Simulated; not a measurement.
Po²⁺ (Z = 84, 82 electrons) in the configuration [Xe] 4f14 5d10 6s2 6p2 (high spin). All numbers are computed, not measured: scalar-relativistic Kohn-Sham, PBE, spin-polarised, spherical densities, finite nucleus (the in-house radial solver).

```
Z 84
configuration [Hg] 6p2
relativity scalar-relativistic
functional pbe,pbe
spin polarised
nucleus finite rms 5.5628 fm
c 137.035999084
```

Wanted: the radial spin density.

The curve integrates to 2 unpaired electrons, held by 6p (+2). Its largest value, 1.14 electrons/bohr, lies near r = 2.2 bohr. Regions of the opposite sign hold 0.0095 electrons in all, from the polarisation of filled shells.

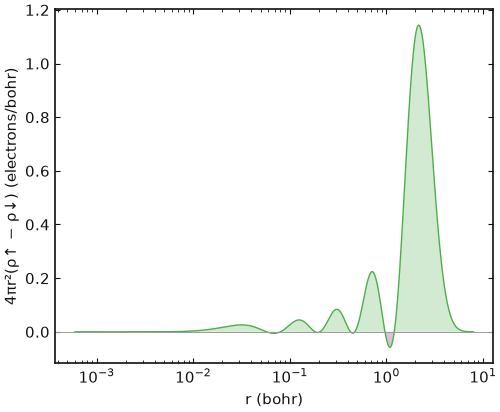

The run behind this took 0.29 s of wall time on one thread (processor not recorded).
